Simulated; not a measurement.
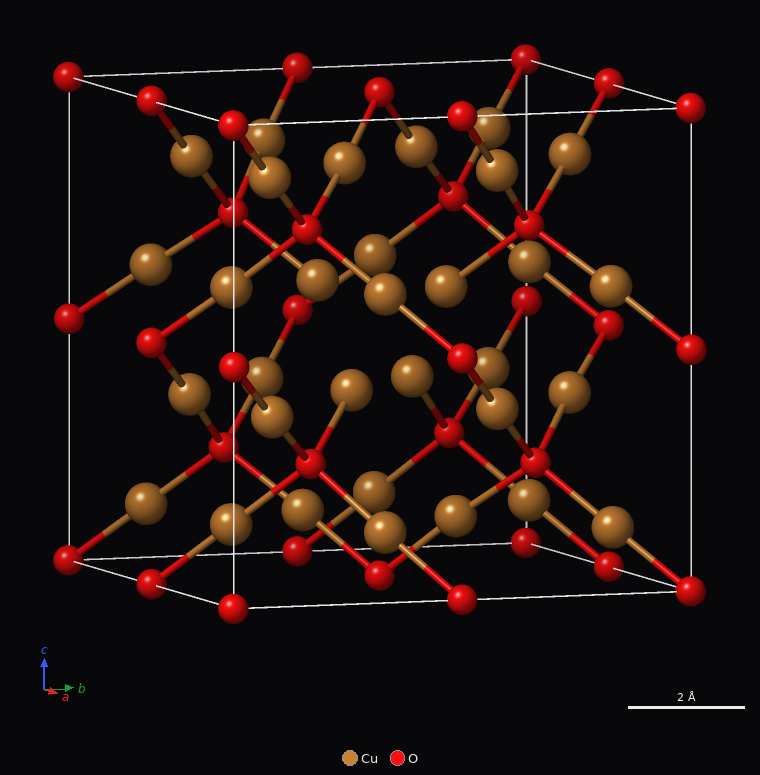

The structure as given in the input (ball-and-stick view of the cell of the calculation, seen slightly off an axis). Near neighbours in the crystal (not all of them lie inside the picture): Cu has 2 O at 1.82 to 1.87 Å; Cu has 1 O at 1.96 Å; O has 4 Cu at 1.82 to 1.96 Å.

## Run report: Cu$_{32}$O$_{15}$ (charge +1), single-point calculation (part 1 of 2)

- system: Cu$_{32}$O$_{15}$ (defect cell, 47 atoms in the cell, total charge +1)
- method: DFT, HSE06, PAW, plane waves (unnamed code)

## The program's output
```
Pseudopotentials: kind: paw
Functional definition: HSE06
  parameter a = 0.25
  parameter omega = 0.11/bohr
  exchange = pbe_x - a*pbe_x_sr(omega) + a*exact_x_sr(omega)
  correlation = pbe_c
Crystal: 47 atoms, lattice volume = 602.225 Å³
Basis set: ecut = 420 eV, 11753 PW (Γ), exchange–correlation on 120×120×120 points (8 copies of the dense FFT grid, shifted against one another)
Bands: 420, of which v1, the nominal top of the filled ones, is band 349 counted from 1 (348 counted from 0)
Symmetry: 1 space group operations
k-points: 1
Non-local potential: Cu, projectors of the file, l = 0: 3, l = 1: 2, l = 2: 3, l = 3: 1
Non-local potential: O, projectors of the file, l = 0: 2, l = 1: 2, l = 2: 1
PAW form: soft (Blöchl's): semilocal exchange-correlation on the pseudo side does not see the compensation charge
PAW frozen core: Cu, regenerated for the run's functional, and the local potential with it (the file was generated under x = pbe(κ = 0.804, μ = 0.2195149727645171), c = pbe(β = 0.06672455060314922))
PAW frozen core: O, regenerated for the run's functional, and the local potential with it (the file was generated under x = pbe(κ = 0.804, μ = 0.2195149727645171), c = pbe(β = 0.06672455060314922))
PAW one-centre angular grid: Cu, 590 points (default); XC on 64 Gauss nodes
PAW one-centre angular grid: O, 110 points (default); XC on 96 Gauss nodes
Initial density: superposition of atomic densities (chi_scale 0.1, normalization cell, long waves kept (reshape's long-wave potential 0.47 eV rms))
Starting moments: Σ|m| = 3 μB on 4 of 47 sites
Initial wavefunctions: pseudopotential atomic-orbital guess
Functional: x = pbe(κ = 0.804, μ = 0.2195149727645171), c = pbe(β = 0.06672455060314922), warm-up for x = pbe(κ = 0.804, μ = 0.2195149727645171) + 0.25 (exact − pbe) at short range (hse, ω = 0.20786987370883472 Å⁻¹), c = pbe(β = 0.06672455060314922); HSE06 as pw.x's `hse` composes it (authors' and Libxc's form: `xc: wpbeh`)
iter 1 solved again at ethr=6.87e-3 eV; its pass at ethr=1.00e-1 eV (dr2=4.79e1 eV) is discarded
SCF iter   1: F=—  HF=-220512.975022 eV  |F-HF|=—  |Δ(HF+E_count)|=         —  Δρ=5.23e-2 (↑4.28e-2 ↓5.23e-2)  dr2=4.87e1  dr2_m=4.18e0  M=0.100 μB ∫|m|=0.437 μB  β_m=0.30  ethr=6.87e-3  ⟨swp⟩=20.0  Hψ=4369  notcnv=1
preconditioner: auto → Kerker (q_TF=auto, 2.796 Å⁻¹)  [metal: Δε(μ)=0.004 eV  Ē_g=9.853 eV  σ=0.010 eV  W_gap=0.10  n_scr=250 (ndim 8)  ℏωp=31.8 eV  f_vac=0.003  D(μ)=49.50/eV (n_scr^D=586)]
spin=Collinear: Kerker preconditioning applied to the charge; magnetization (m = ρ↑ − ρ↓) channel mixes plain (no charge-response kernel on spin).
SCF iter   2: F=—  HF=-220510.556523 eV  |F-HF|=—  |Δ(HF+E_count)|=    2.42e0  Δρ=2.97e-2 (↑2.97e-2 ↓2.88e-2)  dr2=2.17e1  dr2_m=2.11e0  M=0.117 μB ∫|m|=0.440 μB  β_m=0.30  ethr=6.87e-3  ⟨swp⟩=3.0  Hψ=1683  notcnv=0
SCF iter   3: F=—  HF=-220509.665176 eV  |F-HF|=—  |Δ(HF+E_count)|=   8.91e-1  Δρ=1.96e-2 (↑1.85e-2 ↓1.96e-2)  dr2=1.09e1  dr2_m=1.12e0  M=0.167 μB ∫|m|=0.415 μB  β_m=0.30  ethr=3.11e-3  ⟨swp⟩=4.0  Hψ=1747  notcnv=0
SCF iter   4: F=—  HF=-220508.980590 eV  |F-HF|=—  |Δ(HF+E_count)|=   6.85e-1  Δρ=1.43e-2 (↑1.43e-2 ↓1.15e-2)  dr2=4.92e0  dr2_m=5.94e-1  M=0.242 μB ∫|m|=0.428 μB  β_m=0.30  ethr=1.57e-3  ⟨swp⟩=4.0  Hψ=1735  notcnv=0
SCF iter   5: F=—  HF=-220507.715600 eV  |F-HF|=—  |Δ(HF+E_count)|=    1.26e0  Δρ=1.25e-2 (↑1.25e-2 ↓9.15e-3)  dr2=9.47e-1  dr2_m=3.02e-1  M=0.406 μB ∫|m|=0.545 μB  β_m=0.30  ethr=7.06e-4  ⟨swp⟩=6.0  Hψ=1870  notcnv=0
SCF iter   6: F=—  HF=-220507.932940 eV  |F-HF|=—  |Δ(HF+E_count)|=   2.17e-1  Δρ=9.16e-3 (↑9.16e-3 ↓7.03e-3)  dr2=6.82e-1  dr2_m=1.73e-1  M=0.492 μB ∫|m|=0.607 μB  β_m=0.30  ethr=1.36e-4  ⟨swp⟩=6.0  Hψ=1730  notcnv=0  defer=6
SCF iter   7: F=—  HF=-220508.074147 eV  |F-HF|=—  |Δ(HF+E_count)|=   1.41e-1  Δρ=5.21e-3 (↑4.16e-3 ↓5.21e-3)  dr2=1.80e-1  dr2_m=9.94e-2  M=0.599 μB ∫|m|=0.694 μB  β_m=0.30  ethr=9.79e-5  ⟨swp⟩=7.0  Hψ=2139  notcnv=0  defer=2
SCF iter   8: F=—  HF=-220507.996181 eV  |F-HF|=—  |Δ(HF+E_count)|=   7.80e-2  Δρ=4.54e-3 (↑3.13e-3 ↓4.54e-3)  dr2=8.52e-2  dr2_m=5.96e-2  M=0.702 μB ∫|m|=0.789 μB  β_m=0.30  ethr=2.58e-5  ⟨swp⟩=6.5  Hψ=1783  notcnv=0  defer=4
SCF iter   9: F=—  HF=-220508.021570 eV  |F-HF|=—  |Δ(HF+E_count)|=   2.54e-2  Δρ=3.79e-3 (↑2.13e-3 ↓3.79e-3)  dr2=3.71e-2  dr2_m=3.60e-2  M=0.784 μB ∫|m|=0.866 μB  β_m=0.30  ethr=1.22e-5  ⟨swp⟩=7.0  Hψ=2030  notcnv=0  defer=2
Mixer restart at iter 9: flushing history
spin-set hold released at iteration 9 (site moments contracting): the magnetisation degrees of freedom join the quasi-Newton model from the next iteration; the mixer history was flushed
SCF iter  10: F=—  HF=-220508.041861 eV  |F-HF|=—  |Δ(HF+E_count)|=   2.03e-2  Δρ=2.91e-3 (↑1.72e-3 ↓2.91e-3)  dr2=2.38e-2  dr2_m=2.30e-2  M=0.848 μB ∫|m|=0.930 μB  β_m=0.65  ethr=5.33e-6  ⟨swp⟩=5.0  Hψ=1693  notcnv=0  defer=4
SCF iter  11: F=—  HF=-220508.089654 eV  |F-HF|=—  |Δ(HF+E_count)|=   4.78e-2  Δρ=3.25e-3 (↑2.46e-3 ↓3.25e-3)  dr2=1.37e-1  dr2_m=1.34e-3  M=0.963 μB ∫|m|=1.066 μB  β_m=0.50  ethr=3.41e-6  ⟨swp⟩=6.5  Hψ=2424  notcnv=0  defer=2
SCF iter  12: F=—  HF=-220508.069566 eV  |F-HF|=—  |Δ(HF+E_count)|=   2.01e-2  Δρ=8.92e-4 (↑6.86e-4 ↓8.92e-4)  dr2=1.43e-2  dr2_m=2.53e-4  M=0.977 μB ∫|m|=1.089 μB  β_m=0.57  ethr=3.41e-6  ⟨swp⟩=6.0  Hψ=2444  notcnv=0  defer=2
SCF iter  13: F=—  HF=-220508.069390 eV  |F-HF|=—  |Δ(HF+E_count)|=   1.77e-4  Δρ=5.70e-4 (↑5.70e-4 ↓4.44e-4)  dr2=4.48e-3  dr2_m=1.04e-4  M=0.974 μB ∫|m|=1.090 μB  β_m=0.48  ethr=2.05e-6  ⟨swp⟩=5.0  Hψ=1826  notcnv=0  defer=2
SCF iter  14: F=—  HF=-220508.069036 eV  |F-HF|=—  |Δ(HF+E_count)|=   3.54e-4  Δρ=2.13e-4 (↑2.13e-4 ↓1.75e-4)  dr2=2.08e-3  dr2_m=1.10e-4  M=0.975 μB ∫|m|=1.092 μB  β_m=0.61  ethr=6.42e-7  ⟨swp⟩=5.0  Hψ=1952  notcnv=0  defer=2
SCF iter  15: F=—  HF=-220508.069027 eV  |F-HF|=—  |Δ(HF+E_count)|=   8.77e-6  Δρ=1.36e-4 (↑1.36e-4 ↓1.27e-4)  dr2=1.19e-3  dr2_m=8.77e-6  M=0.978 μB ∫|m|=1.101 μB  β_m=0.66  ethr=2.98e-7  ⟨swp⟩=4.5  Hψ=1546  notcnv=0  defer=2
SCF iter  16: F=—  HF=-220508.069032 eV  |F-HF|=—  |Δ(HF+E_count)|=   4.58e-6  Δρ=2.86e-4 (↑2.03e-4 ↓2.86e-4)  dr2=1.20e-3  dr2_m=1.80e-5  M=0.979 μB ∫|m|=1.106 μB  β_m=0.50  ethr=1.71e-7  ⟨swp⟩=5.0  Hψ=1890  notcnv=0  defer=2
SCF iter  17: F=—  HF=-220508.068850 eV  |F-HF|=—  |Δ(HF+E_count)|=   1.82e-4  Δρ=9.43e-5 (↑9.43e-5 ↓7.69e-5)  dr2=3.39e-4  dr2_m=7.56e-6  M=0.979 μB ∫|m|=1.108 μB  β_m=0.54  ethr=1.71e-7  ⟨swp⟩=5.0  Hψ=1756  notcnv=0  defer=2
SCF iter  18: F=—  HF=-220508.068846 eV  |F-HF|=—  |Δ(HF+E_count)|=   3.33e-6  Δρ=8.81e-5 (↑8.81e-5 ↓7.59e-5)  dr2=2.00e-4  dr2_m=4.58e-6  M=0.979 μB ∫|m|=1.107 μB  β_m=0.50  ethr=4.87e-8  ⟨swp⟩=5.0  Hψ=1552  notcnv=0  defer=2
SCF iter  19: F=—  HF=-220508.068822 eV  |F-HF|=—  |Δ(HF+E_count)|=   2.38e-5  Δρ=4.18e-5 (↑4.18e-5 ↓3.92e-5)  dr2=4.06e-5  dr2_m=6.79e-7  M=0.978 μB ∫|m|=1.106 μB  β_m=0.47  ethr=2.86e-8  ⟨swp⟩=5.0  Hψ=1717  notcnv=0  defer=2
Initial density: handed on by an earlier stage of this run
Starting moments: Σ|m| = 3 μB on 4 of 47 sites; this step starts from the density that it was given
Initial wavefunctions: those handed on with the density
Functional: x = pbe(κ = 0.804, μ = 0.2195149727645171) + 0.25 (exact − pbe) at short range (hse, ω = 0.20786987370883472 Å⁻¹), c = pbe(β = 0.06672455060314922); HSE06 as pw.x's `hse` composes it (authors' and Libxc's form: `xc: wpbeh`)
Exchange kernel: α = 0.2500, screened, ω = 0.2079 Å⁻¹, Wigner–Seitz truncation, v(0) = 812.3253 eV·Å³, q-mesh 1×1×1, nearest image of the exchange supercell L = 8.44 Å, pair-density grid 45×45×45, without the augmentation charges, whose exchange is taken in its separable form (sized by the pseudopotential files, 60×60×60 at the most), smooth part of the exchange summed in real space on grids 42×48
Frozen-core exchange: fock
preconditioner: auto → none  [insulator: Δε(μ)=0.469 eV  Ē_g=12.577 eV  σ=0.010 eV  W_gap=1.00  n_scr=250 (ndim 8)  ℏωp=31.8 eV  f_vac=0.018  D(μ)=0.00/eV (n_scr^D=0)]
hybrid outer 1: dexx = +6.404e-1 eV, tail = 2.54e-3 eV
preconditioner: auto → none  [insulator: Δε(μ)=0.556 eV  Ē_g=12.225 eV  σ=0.010 eV  W_gap=1.00  n_scr=250 (ndim 8)  ℏωp=31.8 eV  f_vac=0.027  D(μ)=0.00/eV (n_scr^D=0)]
SCF iter  26: F=-220475.337317 eV  HF=-220475.337317 eV  |F-HF|=5.82e-11  |Δ(HF+E_count)|=  5.82e-11  Δρ=8.67e-8 (↑7.86e-8 ↓8.67e-8)  dr2=4.88e-11  dr2_m=2.85e-11  M=1.000 μB ∫|m|=1.640 μB  ethr=1.03e-11 (applied; sched 1.00e-12)  ⟨swp⟩=11.0  Hψ=1557  notcnv=0
SCF 3 converged in 26 iterations: F = -220475.337317 eV  dr2 = 4.88e-11
  Residual-converged pass: ⟨swp⟩=3.0  Hψ=1540  notcnv=0  max |occ|·‖R‖ = 2.5e-7 eV (tolerance 2.7e-7 eV)  dr2=5.73e-11  dr2_m=3.12e-11  dr2_onsite=3.92e-11  max |Δocc| = 4.7e-22
  greatest PAW one-centre occupation: 1.000 electrons in one spin orbital (limit 2), on the Cu atom at site 9 (counted from 0), in its partial waves of l = 0
hybrid outer 2: dexx = +9.946e-5 eV, tail = 2.89e-6 eV, Δε = 2.10e-2 eV (about 1.96e-3 eV left of the loop's levels), ΔF = 1.26e-2 eV/Å (tail 2.30e-3)
SCF iter   1: F=—  HF=-220475.337317 eV  |F-HF|=—  |Δ(HF+E_count)|=         —  Δρ=3.31e-6 (↑1.70e-6 ↓3.31e-6)  dr2=9.80e-8  dr2_m=1.86e-8  M=1.000 μB ∫|m|=1.640 μB  β_m=0.30  ethr=1.63e-9  ⟨swp⟩=3.0  Hψ=3693  notcnv=0
preconditioner: auto → none  [insulator: Δε(μ)=0.555 eV  Ē_g=12.226 eV  σ=0.010 eV  W_gap=1.00  n_scr=250 (ndim 8)  ℏωp=31.8 eV  f_vac=0.027  D(μ)=0.00/eV (n_scr^D=0)]
SCF iter   2: F=—  HF=-220475.337317 eV  |F-HF|=—  |Δ(HF+E_count)|=   6.60e-8  Δρ=2.97e-6 (↑2.49e-6 ↓2.97e-6)  dr2=3.17e-8  dr2_m=3.19e-8  M=1.000 μB ∫|m|=1.640 μB  β_m=0.53  ethr=1.01e-11 (applied; sched 9.57e-12)  ⟨swp⟩=7.0  Hψ=1879  notcnv=0  defer=6
SCF iter   3: F=—  HF=-220475.337317 eV  |F-HF|=—  |Δ(HF+E_count)|=   1.45e-8  Δρ=2.11e-6 (↑2.03e-6 ↓2.11e-6)  dr2=8.29e-9  dr2_m=2.12e-8  M=1.000 μB ∫|m|=1.640 μB  β_m=0.77  ethr=1.01e-11 (applied; sched 3.66e-12)  ⟨swp⟩=6.5  Hψ=1599  notcnv=0  defer=6
SCF iter   4: F=—  HF=-220475.337317 eV  |F-HF|=—  |Δ(HF+E_count)|=   3.94e-8  Δρ=3.19e-6 (↑2.06e-6 ↓3.19e-6)  dr2=1.37e-7  dr2_m=9.46e-9  M=1.000 μB ∫|m|=1.640 μB  β_m=0.61  ethr=1.03e-11 (applied; sched 1.00e-12)  ⟨swp⟩=11.0  Hψ=1623  notcnv=0  recentre
SCF iter   5: F=—  HF=-220475.337317 eV  |F-HF|=—  |Δ(HF+E_count)|=   1.37e-8  Δρ=1.81e-6 (↑1.66e-6 ↓1.81e-6)  dr2=5.73e-8  dr2_m=4.83e-9  M=1.000 μB ∫|m|=1.640 μB  β_m=0.51  ethr=1.01e-11 (applied; sched 1.00e-12)  ⟨swp⟩=6.0  Hψ=1836  notcnv=0
SCF iter   6: F=—  HF=-220475.337317 eV  |F-HF|=—  |Δ(HF+E_count)|=   1.28e-9  Δρ=9.34e-7 (↑8.39e-7 ↓9.34e-7)  dr2=1.49e-8  dr2_m=1.41e-9  M=1.000 μB ∫|m|=1.640 μB  β_m=0.42  ethr=1.02e-11 (applied; sched 1.00e-12)  ⟨swp⟩=8.0  Hψ=1553  notcnv=0
SCF iter   7: F=—  HF=-220475.337317 eV  |F-HF|=—  |Δ(HF+E_count)|=   1.54e-9  Δρ=5.54e-7 (↑4.01e-7 ↓5.54e-7)  dr2=1.37e-9  dr2_m=8.80e-10  M=1.000 μB ∫|m|=1.640 μB  β_m=0.47  ethr=1.03e-11 (applied; sched 1.00e-12)  ⟨swp⟩=9.5  Hψ=1554  notcnv=0
SCF iter   8: F=—  HF=-220475.337317 eV  |F-HF|=—  |Δ(HF+E_count)|=  4.07e-10  Δρ=3.47e-7 (↑3.40e-7 ↓3.47e-7)  dr2=4.44e-10  dr2_m=5.44e-10  M=1.000 μB ∫|m|=1.640 μB  β_m=0.65  ethr=1.03e-11 (applied; sched 1.00e-12)  ⟨swp⟩=10.0  Hψ=1555  notcnv=0
SCF iter   9: F=—  HF=-220475.337317 eV  |F-HF|=—  |Δ(HF+E_count)|=  4.07e-10  Δρ=4.13e-7 (↑2.44e-7 ↓4.13e-7)  dr2=1.51e-9  dr2_m=2.83e-10  M=1.000 μB ∫|m|=1.640 μB  β_m=0.66  ethr=1.03e-11 (applied; sched 1.00e-12)  ⟨swp⟩=10.5  Hψ=1556  notcnv=0
SCF iter  10: F=—  HF=-220475.337317 eV  |F-HF|=—  |Δ(HF+E_count)|=  4.37e-10  Δρ=3.23e-7 (↑2.29e-7 ↓3.23e-7)  dr2=1.56e-9  dr2_m=1.01e-10  M=1.000 μB ∫|m|=1.640 μB  β_m=0.54  ethr=1.03e-11 (applied; sched 1.00e-12)  ⟨swp⟩=11.0  Hψ=1557  notcnv=0
SCF iter  11: F=—  HF=-220475.337317 eV  |F-HF|=—  |Δ(HF+E_count)|=  3.49e-10  Δρ=1.45e-7 (↑1.43e-7 ↓1.45e-7)  dr2=2.10e-10  dr2_m=6.15e-11  M=1.000 μB ∫|m|=1.640 μB  β_m=0.62  ethr=1.02e-11 (applied; sched 1.00e-12)  ⟨swp⟩=9.5  Hψ=1554  notcnv=0
SCF iter  12: F=—  HF=-220475.337317 eV  |F-HF|=—  |Δ(HF+E_count)|=  1.75e-10  Δρ=1.92e-7 (↑1.31e-7 ↓1.92e-7)  dr2=4.86e-10  dr2_m=3.33e-11  M=1.000 μB ∫|m|=1.640 μB  β_m=0.50  ethr=1.03e-11 (applied; sched 1.00e-12)  ⟨swp⟩=10.5  Hψ=1556  notcnv=0
SCF iter  13: F=-220475.337317 eV  HF=-220475.337317 eV  |F-HF|=2.91e-11  |Δ(HF+E_count)|=  1.46e-10  Δρ=8.28e-8 (↑5.56e-8 ↓8.28e-8)  dr2=3.10e-11  dr2_m=2.19e-11  M=1.000 μB ∫|m|=1.640 μB  ethr=1.02e-11 (applied; sched 1.00e-12)  ⟨swp⟩=9.5  Hψ=1554  notcnv=0
SCF 4 converged in 13 iterations: F = -220475.337317 eV  dr2 = 3.10e-11
  Residual-converged pass: ⟨swp⟩=2.5  Hψ=1460  notcnv=0  max |occ|·‖R‖ = 2.3e-7 eV (tolerance 2.7e-7 eV)  dr2=3.05e-11  dr2_m=2.33e-11  dr2_onsite=2.66e-11  max |Δocc| = 9.4e-23
hybrid outer 3: dexx = +3.472e-7 eV, tail = 2.35e-9 eV, Δε = 1.39e-3 eV (about 1.13e-4 eV left of the loop's levels), ΔF = 4.84e-4 eV/Å (tail 7.66e-5)
WARN: the filled states extend beyond the cell (their overlap across the Brillouin zone is 0.051, against 0 in a metal and nearly 1 for localised states). With one k-point a hybrid's gap, moments and forces can then be wrong. Use a denser k-mesh, or a larger cell for a defect
NSCF: frozen V_eff on 1 k-points
this state was not tested for a lower state beside it, because the functional holds exact exchange (a hybrid, or Hartree-Fock), whose exchange loop this test does not read (fock_operator); the stability check (scf.self_checks: high) cannot read this state: a pseudopotential is PAW: the check reads norm-conserving sets alone
hybrid SCF converged: 3 outer / 50 inner (+24 warm-up), last move |dexx| = 3.47e-7 eV, tail = 2.35e-9 eV
Magnetization: 1.0000 μB (349.0000 up, 348.0000 down)
Absolute magnetization: 1.6635 μB (∫|ρ↑−ρ↓|, with the PAW one-centre terms)
Spin contamination: 0.0326 ħ² per cell (⟨S²⟩ above its minimum at these occupations)
Per-site moments (μB) at R_I (Å): [(0.1918575640987706, 0.7538066863733424), (0.10290214565027085, 0.7667561525410087), (0.10261243744324419, 0.766306347604657), (0.0430596710091067, 0.755416174174991), (0.10354048031071425, 0.7664046062884282), (0.04366219896261581, 0.7552298411407153), (0.04320294254052465, 0.7557137125785032), (0.0018016862182191487, 0.807752771067846), (0.050669809986152115, 0
Free energy (F): -220475.337317 eV
Harris-Foulkes:  -220475.337317 eV  (|F-HF|=2.91e-11)
Internal energy: -220475.337317 eV  (E = F + TS)
E sigma→0 (E₀):  -220475.337317 eV
Fermi energy:    10.215337 eV
```

The HSE06 single point behind this (47 atoms in its input) needed 53 s of wall time on one NVIDIA H100 GPU, with 4 threads of AMD EPYC 7R13. Command: `dft run in.yaml --threads 4 --pin off --max-ram 42750MiB --runs-dir r --events-out ev --progress --plain --backend cuda --devices 0, --max-vram 37GiB`. The host was shared, and the unnamed code was a development build.
